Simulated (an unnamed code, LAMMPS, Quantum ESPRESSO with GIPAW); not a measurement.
# NMR parameters of a model of silicate glass, Si8Ba8O24, part 2 of 3

LAMMPS, the unnamed code and Quantum ESPRESSO with GIPAW; PBEsol.

So far: Melt and quench; Relaxation by DFT.

## 2. Relaxation by DFT (continued)

Level of this step: DFT, PBEsol, plane waves, PAW, scalar-relativistic, relaxation; PAW set soft_1 (unnamed code).

Step by step (22 of 27):

| step | energy less that of the first step (eV) | largest force component (eV/Å) | pressure (GPa) | volume (Å³) |
| --- | --- | --- | --- | --- |
| 1 | 0.0000 | 2.9011 | 1.36 | 689.35 |
| 2 | -2.5384 | 1.3967 | 5.17 | 631.45 |
| 3 | -3.1920 | 0.9649 | 3.14 | 631.18 |
| 5 | -3.9271 | 0.2219 | -0.08 | 641.82 |
| 6 | -4.0000 | 0.2148 | 0.00 | 646.55 |
| 7 | -4.0959 | 0.2526 | -0.11 | 656.14 |
| 8 | -4.1307 | 0.3015 | -0.19 | 662.48 |
| 10 | -4.2440 | 0.3708 | -0.25 | 667.22 |
| 11 | -4.2718 | 0.3462 | 0.14 | 665.85 |
| 12 | -4.3420 | 0.2793 | 0.01 | 669.99 |
| 13 | -4.3637 | 0.4692 | -0.31 | 674.90 |
| 15 | -4.4827 | 0.3672 | -0.15 | 677.17 |
| 16 | -4.5891 | 0.1720 | -0.04 | 670.68 |
| 17 | -4.6351 | 0.1428 | 0.04 | 665.47 |
| 18 | -4.6953 | 0.1295 | 0.04 | 657.98 |
| 20 | -4.7143 | 0.0239 | 0.01 | 655.70 |
| 21* | -4.9002 | 0.0273 | 0.36 | 655.70 |
| 22 | -4.8996 | 0.1789 | 0.03 | 655.25 |
| 23 | -4.9328 | 0.1355 | -0.07 | 660.25 |
| 25 | -4.9437 | 0.0639 | 0.04 | 659.18 |
| 26 | -4.9447 | 0.0121 | 0.00 | 659.69 |
| 27* | -4.9573 | 0.0122 | 0.03 | 659.69 |

Relaxation steps marked * repeat the geometry before them on a plane-wave basis chosen anew for their cell, so energy and pressure can jump there. Other such steps can lie between the rows shown. Relaxation step 22 was tried and not accepted.

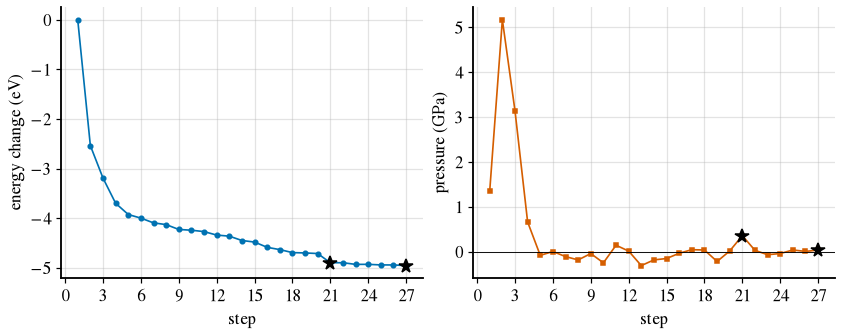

Energy and pressure along the relaxation. Stars mark steps on a basis chosen anew.

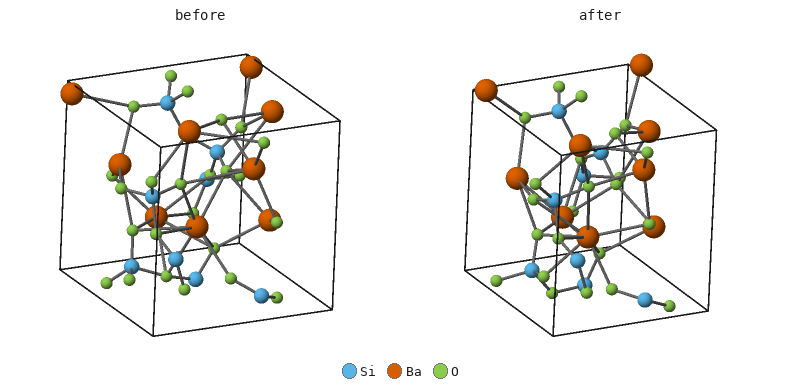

The structure before and after the relaxation, drawn at the same scale.

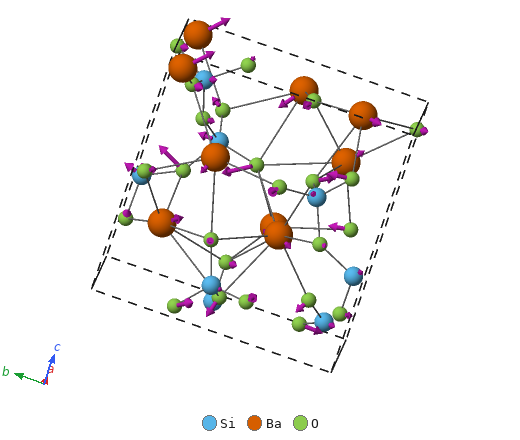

Displacements in the relaxation, scaled, measured against the changing cell; the longest in the cell stands for 1.68 Å. Some periodic images of atoms are drawn too.

| cell as run | before | after | change |
| --- | --- | --- | --- |
| a (Å) | 8.834 | 8.033 | -9.1 % |
| b (Å) | 8.834 | 9.669 | +9.5 % |
| c (Å) | 8.834 | 8.638 | -2.2 % |
| α (°) | 90.00 | 95.29 | +5.9 % |
| β (°) | 90.00 | 92.67 | +3.0 % |
| γ (°) | 90.00 | 81.16 | -9.8 % |
| volume (Å³/atom) | 17.23 | 16.49 | -4.3 % |

The atoms that moved most (Å, as changes of fractional coordinates times the final cell):

| atom | dx | dy | dz | length |
| --- | --- | --- | --- | --- |
| O34 | 0.806 | 1.194 | -0.870 | 1.683 |
| O39 | -0.191 | 1.174 | 0.625 | 1.344 |
| O20 | -0.904 | -0.618 | 0.492 | 1.200 |
| Ba13 | 0.013 | -0.772 | 0.821 | 1.127 |
| O33 | -0.344 | 0.865 | -0.053 | 0.932 |
| Ba10 | 0.065 | 0.537 | -0.719 | 0.899 |
| O25 | 0.067 | -0.874 | -0.036 | 0.877 |
| O22 | 0.674 | 0.271 | -0.452 | 0.856 |

Final coordinates:

```
Si Ba O
1.0
     8.00248    0.67244   -0.17722
     0.67244    9.63628   -0.41529
    -0.17722   -0.41529    8.62578
Si Ba O
8 8 24
Cartesian
  1.2226 2.6295 5.2606
  6.2589 7.9044 4.9260
  4.4177 5.4876 -0.1695
  5.0797 1.1061 0.5946
  1.1847 0.2228 3.2893
  6.7345 10.3277 2.9370
  1.6514 5.2610 0.9928
  4.1080 7.9295 7.1459
  5.2413 2.0084 6.3371
  7.2167 5.3370 6.6785
  7.2047 4.5219 2.5139
  4.3722 7.7048 2.2379
  8.4603 8.6041 8.4515
  3.3730 3.4449 2.9570
  1.6765 1.3170 8.2180
  1.6010 6.8743 4.7364
  5.9862 9.7940 1.5469
  5.7603 2.2343 3.6546
  4.9934 4.3205 7.2563
  0.2397 5.8848 0.4840
  8.2957 9.8809 2.7633
  1.0145 4.1874 4.7733
  2.7111 2.3031 5.8067
  2.7610 5.3824 -0.2609
  6.5094 1.4891 -0.0280
  4.1349 -0.3213 8.1201
  1.0357 1.7985 3.7860
  4.5503 6.7422 8.2056
  2.7440 8.9177 3.8116
  1.3908 3.6742 1.3024
  2.2535 6.0066 2.3168
  1.6647 0.1527 1.7494
  0.0365 2.2499 6.3241
  6.4490 6.7375 3.8319
  4.0576 2.3048 0.8168
  4.8095 7.5967 5.6863
  4.9448 5.2281 1.3395
  7.4566 7.9743 6.0041
  6.0789 9.3810 4.1387
  2.5257 8.0939 7.0058
```

## 3. Field gradients

Quadrupolar couplings follow from the ground-state density, with its shape near the nuclei restored by PAW, so they come from a single point.

This step: DFT, PBEsol, plane waves, PAW, scalar-relativistic, field gradients; PAW set soft_1, on the relaxed atoms.

Input file input.yaml:

```yaml
crystal:
  lattice:
    - [8.00247993, 0.67243835, -0.17721619]
    - [0.67243835, 9.63628127, -0.4152869]
    - [-0.17721619, -0.4152869, 8.62578439]
  atoms:
    - { symbol: Si, position: [0.14228648, 0.28995348, 0.62674811] }
    - { symbol: Si, position: [0.72902966, 0.79631001, 0.62439678] }
[... 32 atom lines left out ...]
    - { symbol: O, position: [0.49196378, 0.2098034, 0.11489834] }
    - { symbol: O, position: [0.55110113, 0.78040097, 0.7081107] }
    - { symbol: O, position: [0.57926279, 0.51038737, 0.19176358] }
    - { symbol: O, position: [0.88135372, 0.79846587, 0.75261516] }
    - { symbol: O, position: [0.69187782, 0.94848086, 0.53967929] }
    - { symbol: O, position: [0.26248265, 0.85863878, 0.8589236] }
  symmetry: { detect: false }
kpoints:
  mp_grid: { grid: [2, 2, 2] }
scf:
  occupations: { method: fixed }
hamiltonian:
  xc: pbesol
  pseudopotentials:
    kind: paw
    frozen_core: stored
    paw: { folder: soft_1 }
    xc_functional: pbe
output:
  forces: true
  stress: true
  efg: { quadrupole_moments_barn: { Ba: 0.236, O: -0.02558 } }
  write_density: true
  write_potential: true
  elf: true
  volumetric_format: npy
```

Launch:

```sh
$ dft run input.yaml --threads 4 --pin off --max-ram 14336MiB --backend cpu --events-out ev --progress --plain --runs-dir out
```

Numbers of over 12 decimals in the logs are rounded to 6 here.

Output:

```text
[... set-up, SCF cycles and energies left out ...]
--- PAW observables at the nuclei: V_zz in 10²¹ V/m², potentials from the cell's mean, atoms counted from 1 ---
  atom   1  Si V_zz =    +3.368968   η = 0.4801   by run symmetry: not_imposed
            electrostatic potential = -1359.557040 V   contact ρ = none
  atom   2  Si V_zz =    -3.266701   η = 0.5800   by run symmetry: not_imposed
            electrostatic potential = -1358.604344 V   contact ρ = none
  atom   3  Si V_zz =    +4.178825   η = 0.9063   by run symmetry: not_imposed
            electrostatic potential = -1358.880906 V   contact ρ = none
  atom   4  Si V_zz =    -4.622294   η = 0.6466   by run symmetry: not_imposed
            electrostatic potential = -1358.860533 V   contact ρ = none
  atom   5  Si V_zz =    +3.769033   η = 0.7297   by run symmetry: not_imposed
            electrostatic potential = -1359.125655 V   contact ρ = none
  atom   6  Si V_zz =    -2.982211   η = 0.3221   by run symmetry: not_imposed
            electrostatic potential = -1357.999483 V   contact ρ = none
  atom   7  Si V_zz =    +2.179095   η = 0.4236   by run symmetry: not_imposed
            electrostatic potential = -1359.468225 V   contact ρ = none
  atom   8  Si V_zz =    -3.151316   η = 0.2841   by run symmetry: not_imposed
            electrostatic potential = -1358.232096 V   contact ρ = none
  atom   9  Ba V_zz =   +11.452427   η = 0.5566   by run symmetry: not_imposed   C_q = +65.3528 MHz
            electrostatic potential = -9623.381011 V   contact ρ = none
  atom  10  Ba V_zz =   +11.735614   η = 0.2988   by run symmetry: not_imposed   C_q = +66.9687 MHz
            electrostatic potential = -9623.396172 V   contact ρ = none
  atom  11  Ba V_zz =   -14.496747   η = 0.2112   by run symmetry: not_imposed   C_q = -82.7250 MHz
            electrostatic potential = -9623.046767 V   contact ρ = none
  atom  12  Ba V_zz =   -13.256062   η = 0.9032   by run symmetry: not_imposed   C_q = -75.6451 MHz
            electrostatic potential = -9623.412883 V   contact ρ = none
  atom  13  Ba V_zz =   -10.868151   η = 0.5515   by run symmetry: not_imposed   C_q = -62.0186 MHz
            electrostatic potential = -9623.563750 V   contact ρ = none
  atom  14  Ba V_zz =   +14.143525   η = 0.3900   by run symmetry: not_imposed   C_q = +80.7094 MHz
            electrostatic potential = -9623.161340 V   contact ρ = none
  atom  15  Ba V_zz =   -16.409819   η = 0.5034   by run symmetry: not_imposed   C_q = -93.6419 MHz
            electrostatic potential = -9623.595296 V   contact ρ = none
  atom  16  Ba V_zz =   +22.713765   η = 0.2103   by run symmetry: not_imposed   C_q = +129.6151 MHz
            electrostatic potential = -9623.261603 V   contact ρ = none
  atom  17  O  V_zz =    +7.174344   η = 0.6013   by run symmetry: not_imposed   C_q = -4.4375 MHz
            electrostatic potential = -621.327853 V   contact ρ = none
  atom  18  O  V_zz =    +4.954770   η = 0.2339   by run symmetry: not_imposed   C_q = -3.0646 MHz
            electrostatic potential = -622.607392 V   contact ρ = none
  atom  19  O  V_zz =    +5.039302   η = 0.1755   by run symmetry: not_imposed   C_q = -3.1169 MHz
            electrostatic potential = -623.215311 V   contact ρ = none
  atom  20  O  V_zz =    +4.059403   η = 0.4036   by run symmetry: not_imposed   C_q = -2.5108 MHz
            electrostatic potential = -623.192336 V   contact ρ = none
  atom  21  O  V_zz =    +7.888369   η = 0.2483   by run symmetry: not_imposed   C_q = -4.8791 MHz
            electrostatic potential = -621.620396 V   contact ρ = none
  atom  22  O  V_zz =    +3.670316   η = 0.2923   by run symmetry: not_imposed   C_q = -2.2702 MHz
            electrostatic potential = -623.222149 V   contact ρ = none
  atom  23  O  V_zz =    +4.084682   η = 0.7850   by run symmetry: not_imposed   C_q = -2.5265 MHz
            electrostatic potential = -623.534942 V   contact ρ = none
  atom  24  O  V_zz =    +7.729589   η = 0.3279   by run symmetry: not_imposed   C_q = -4.7809 MHz
            electrostatic potential = -622.184561 V   contact ρ = none
  atom  25  O  V_zz =    +4.472204   η = 0.2238   by run symmetry: not_imposed   C_q = -2.7662 MHz
[...]
atom  26  O  V_zz =    +8.830997   η = 0.2765   by run symmetry: not_imposed   C_q = -5.4622 MHz
[...]
atom  27  O  V_zz =    +7.609842   η = 0.2416   by run symmetry: not_imposed   C_q = -4.7069 MHz
[...]
atom  28  O  V_zz =    +8.103133   η = 0.2244   by run symmetry: not_imposed   C_q = -5.0120 MHz
[...]
atom  29  O  V_zz =    +4.227855   η = 0.1863   by run symmetry: not_imposed   C_q = -2.6150 MHz
[...]
atom  30  O  V_zz =    +4.127340   η = 0.0826   by run symmetry: not_imposed   C_q = -2.5528 MHz
[...]
atom  31  O  V_zz =    +4.375955   η = 0.5009   by run symmetry: not_imposed   C_q = -2.7066 MHz
[...]
atom  32  O  V_zz =    +4.050490   η = 0.1711   by run symmetry: not_imposed   C_q = -2.5053 MHz
[...]
atom  33  O  V_zz =    +4.300858   η = 0.3193   by run symmetry: not_imposed   C_q = -2.6602 MHz
            electrostatic potential = -623.231545 V   contact ρ = none
  atom  34  O  V_zz =    +3.863317   η = 0.0884   by run symmetry: not_imposed   C_q = -2.3895 MHz
            electrostatic potential = -622.915849 V   contact ρ = none
  atom  35  O  V_zz =    +3.940635   η = 0.6972   by run symmetry: not_imposed   C_q = -2.4374 MHz
            electrostatic potential = -623.257870 V   contact ρ = none
  atom  36  O  V_zz =    +8.466024   η = 0.3296   by run symmetry: not_imposed   C_q = -5.2364 MHz
            electrostatic potential = -621.638165 V   contact ρ = none
  atom  37  O  V_zz =    +5.263077   η = 0.1028   by run symmetry: not_imposed   C_q = -3.2553 MHz
            electrostatic potential = -623.242867 V   contact ρ = none
  atom  38  O  V_zz =    +4.543894   η = 0.0970   by run symmetry: not_imposed   C_q = -2.8105 MHz
            electrostatic potential = -622.780427 V   contact ρ = none
  atom  39  O  V_zz =    +8.924805   η = 0.0980   by run symmetry: not_imposed   C_q = -5.5202 MHz
            electrostatic potential = -621.311667 V   contact ρ = none
  atom  40  O  V_zz =    +4.601655   η = 0.4598   by run symmetry: not_imposed   C_q = -2.8462 MHz
            electrostatic potential = -622.965827 V   contact ρ = none
--- Band table (eV; the first three rows and the last of 8) ---
[...]
```

Wall time 36 s (4 threads of Arm Neoverse V1, shared host); peak memory 2.7 GiB; 2.3 min of CPU time.

The largest coupling is 129.6 MHz, on Ba16 (Ba[7]).

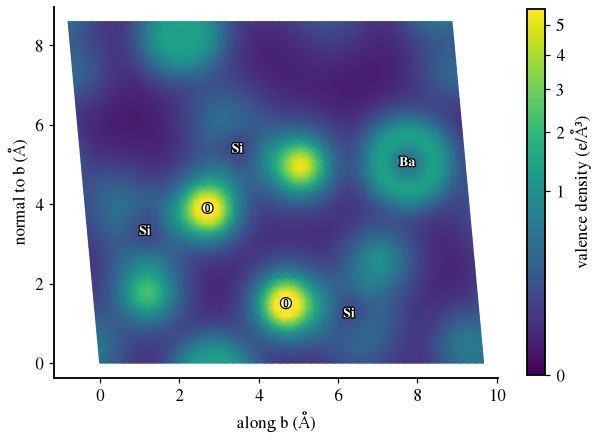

Valence density in the bc plane at fractional x = 0.142, with atoms of Si and Ba and O within 0.2 Å of it. It is the smooth field of the valence electrons, not physical close to the nuclei. The map starts off the cell's origin, so that atoms lie inside it. The colour scale is stretched toward low values.

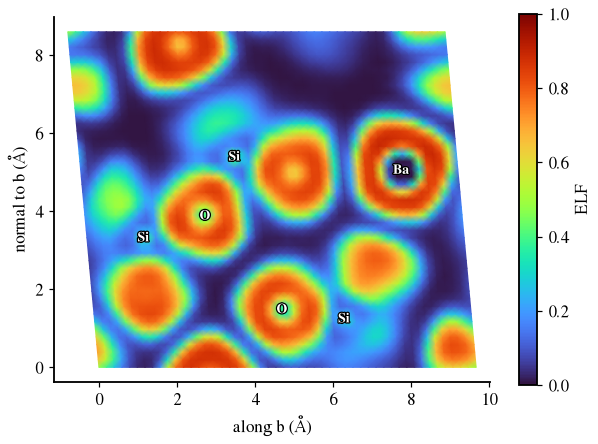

ELF in the bc plane at fractional x = 0.142, with atoms of Si and Ba and O within 0.2 Å of it. It is the smooth field of the valence electrons, not physical close to the nuclei. The map starts off the cell's origin, so that atoms lie inside it.

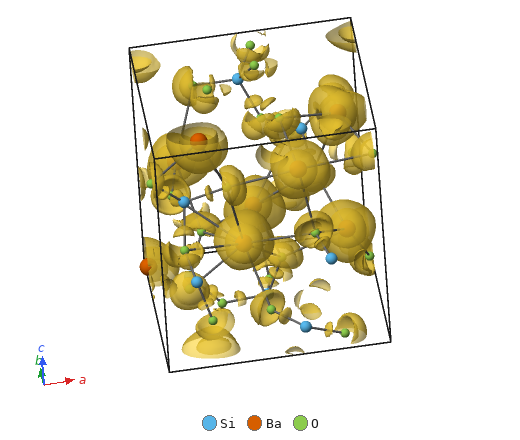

Surface of ELF = 0.82. Bonds to atoms that aren't drawn are left out.

## 4. The SCF step for GIPAW

The magnetic response is built on the occupied wave functions of its own program, converged tightly since errors pass straight into the currents. One k-point at (¼, ¼, ¼) stands for the zone, which converges faster than Γ at the same cost.

A patched development version of Quantum ESPRESSO. The PAW files were made with ld1.x from the pslibrary 1.0.0 recipes, with GIPAW reconstruction switched on.

Input file scf.in:

```
&control
  calculation = 'scf'
  prefix = 'x'
  outdir = './tmp/'
  pseudo_dir = './'
/
&system
  ibrav = 0
  nat = 40
  ntyp = 3
  ecutwfc = 50
  ecutrho = 330
  nbnd = 128
  nosym = .true.
/
&electrons
  conv_thr = 1.0d-09
  mixing_beta = 0.7
  electron_maxstep = 100
/
ATOMIC_SPECIES
  Si 28.085 Si.pbesol-n-kjpaw_psl.1.0.0-gipaw.UPF
  Ba 137.327 Ba.pbesol-spn-kjpaw_psl.1.0.0-gipaw.UPF
  O 15.999 O.pbesol-n-kjpaw_psl.1.0.0-gipaw.UPF
CELL_PARAMETERS angstrom
  8.00247993 0.67243835 -0.17721619
  0.67243835 9.63628127 -0.41528690
  -0.17721619 -0.41528690 8.62578439
ATOMIC_POSITIONS crystal
  Si 0.14228648 0.28995348 0.62674811
  Si 0.72902966 0.79631001 0.62439678
  Si 0.50746974 0.53477252 0.01652236
  Si 0.63039454 0.07447393 0.08547294
  Si 0.15415693 0.02899810 0.38589801
  Si 0.76349403 1.03597540 0.40605466
  Si 0.16412354 0.54073253 0.14449734
  Si 0.46317045 0.82838989 0.87783004
  Ba 0.65532222 0.19534294 0.75754158
  Ba 0.87554651 0.52798356 0.81765637
  Ba 0.87209929 0.42260626 0.32970864
  Ba 0.48771484 0.77875732 0.30695852
  Ba 1.00739735 0.86750627 1.04225822
  Ba 0.40061007 0.34538390 0.36766484
  Ba 0.21715756 0.16310310 0.96503679
  Ba 0.15188558 0.72808876 0.58727234
  O 0.67102494 0.97990205 0.24029804
  O 0.71281094 0.20142705 0.44802883
  O 0.60607515 0.44378052 0.87504547
  O -0.01989709 0.61576024 0.08535311
  O 0.96330368 0.97484451 0.38707488
  O 0.10154572 0.45233670 0.57723609
  O 0.33347545 0.24554539 0.69185231
  O 0.29987094 0.53770568 0.00180159
  O 0.80549804 0.09910460 0.01807307
  O 0.54028799 -0.03005441 0.95102908
  O 0.12281508 0.19749934 0.45094374
  O 0.53139269 0.70551339 0.99616612
  O 0.27586725 0.92738852 0.49220089
  O 0.14580541 0.37853615 0.17221312
  O 0.23622589 0.61991540 0.30328669
  O 0.21177562 0.01002070 0.20764263
  O -0.00124924 0.26571425 0.74592537
  O 0.76069288 0.66730469 0.49199475
  O 0.49196378 0.20980340 0.11489834
  O 0.55110113 0.78040097 0.70811070
  O 0.57926279 0.51038737 0.19176358
  O 0.88135372 0.79846587 0.75261516
  O 0.69187782 0.94848086 0.53967929
  O 0.26248265 0.85863878 0.85892360
K_POINTS crystal
  1
  0.25 0.25 0.25 1
```

Launch:

```sh
$ mpirun -np 4 pw.x -in scf.in > scf.out
```

Output:

```text
[...]
as large as its charge; the limit is 4.5
     Functions over the limit replaced by smooth ones with the moment of the charge, as mend_augmentation asks: 4
     This moves results (see INPUT_PW). Waves and levels in the save fit builds from 8.0dev_s219 on

     bravais-lattice index     =            0
     lattice parameter (alat)  =      15.1795  a.u.
     unit-cell volume          =    4451.7809 (a.u.)^3
     number of atoms/cell      =           40
     number of atomic types    =            3
     number of electrons       =       256.00
     number of Kohn-Sham states=          128
     kinetic-energy cutoff     =      50.0000  Ry
     charge density cutoff     =     330.0000  Ry
     scf convergence threshold =      1.0E-09
     mixing beta               =       0.7000
     number of iterations used =            8  plain     mixing
     Exchange-correlation= SLA-PW-PSX-PSC
                           (   1   4  10   8   0   0   0)
[...]
Si                4.00    28.08500     Si( 1.00)
     Ba               10.00   137.32700     Ba( 1.00)
     O                 6.00    15.99900     O ( 1.00)

     No symmetry found
[...]
number of k points=     1
[...]
Dense  grid:   450627 G-vectors     FFT dimensions: (  90, 108,  96)

     Smooth grid:   212631 G-vectors     FFT dimensions: (  72,  90,  75)

     Check: negative core charge=   -0.000003

     Initial potential from superposition of free atoms

     starting charge     255.8703, renormalised to     256.0000
     Starting wfcs are  168 randomized atomic wfcs

     Self-consistent Calculation

     iteration #  1     ecut=    50.00 Ry     beta= 0.70
     Davidson diagonalization with overlap
     ethr =  1.00E-02,  avg # of iterations =  2.0

     total energy              =   -4785.75156541 Ry
     estimated scf accuracy    <      14.31432794 Ry

     iteration #  2     ecut=    50.00 Ry     beta= 0.70
     Davidson diagonalization with overlap
     ethr =  5.59E-03,  avg # of iterations =  6.0

     total energy              =   -4793.06570834 Ry
     estimated scf accuracy    <      19.24493156 Ry

     iteration #  3     ecut=    50.00 Ry     beta= 0.70
     Davidson diagonalization with overlap
     ethr =  5.59E-03,  avg # of iterations =  2.0

     total energy              =   -4791.79366987 Ry
     estimated scf accuracy    <       4.87022151 Ry

     iteration #  4     ecut=    50.00 Ry     beta= 0.70
     Davidson diagonalization with overlap
     ethr =  1.90E-03,  avg # of iterations =  9.0

     total energy              =   -4795.70495087 Ry
     estimated scf accuracy    <       4.77803008 Ry

     iteration #  5     ecut=    50.00 Ry     beta= 0.70
     Davidson diagonalization with overlap
     ethr =  1.87E-03,  avg # of iterations =  1.0

     total energy              =   -4794.88649167 Ry
     estimated scf accuracy    <       1.96689377 Ry

     iteration #  6     ecut=    50.00 Ry     beta= 0.70
     Davidson diagonalization with overlap
     ethr =  7.68E-04,  avg # of iterations =  5.0

     total energy              =   -4796.03461752 Ry
     estimated scf accuracy    <       0.58512149 Ry

[...]
total energy              =   -4795.97585791 Ry
[...]
iteration # 29     ecut=    50.00 Ry     beta= 0.70
     Davidson diagonalization with overlap
     ethr =  3.20E-11,  avg # of iterations =  2.0

     total energy              =   -4795.97585787 Ry
     estimated scf accuracy    <       0.00000011 Ry

     iteration # 30     ecut=    50.00 Ry     beta= 0.70
     Davidson diagonalization with overlap
     ethr =  3.20E-11,  avg # of iterations =  4.0

     total energy              =   -4795.97585791 Ry
     estimated scf accuracy    <          3.9E-09 Ry

     iteration # 31     ecut=    50.00 Ry     beta= 0.70
     Davidson diagonalization with overlap
     ethr =  1.52E-12,  avg # of iterations =  5.0

     End of self-consistent calculation
     [one-electron energies left out]

!    total energy              =   -4795.97585791 Ry
     total all-electron energy =   -138356.923048 Ry
     estimated scf accuracy    <          5.5E-10 Ry

     The total energy is the sum of the following terms:
     one-electron contribution =    -418.41806259 Ry
     hartree contribution      =     364.97003472 Ry
     xc contribution           =    -391.03619392 Ry
     ewald contribution        =    -906.01443615 Ry
     one-center paw contrib.   =   -3445.47719998 Ry

     convergence has been achieved in  31 iterations
[...]
JOB DONE.
```

(Part 2 of 3 ends here.)

[Banner, clock, file and message-heading lines were taken out of the pw.x and gipaw.x logs.]

[Logs are printed without paths, hosts, clocks, repeated set-up lines and the standing remarks that a program may print on its own settings, such as how far it seeks lower states.]

[Hosts, paths, dates, database ids (printed as entryN), source tags and the programs' standing remarks are cut or masked in the printed files.]

[Where a shifted k mesh is named, it is that of the shielding runs; field gradients and relaxations by the unnamed code can have run on the unshifted mesh.]

[This study's Quantum ESPRESSO runs used a patched development version (8.0dev).]
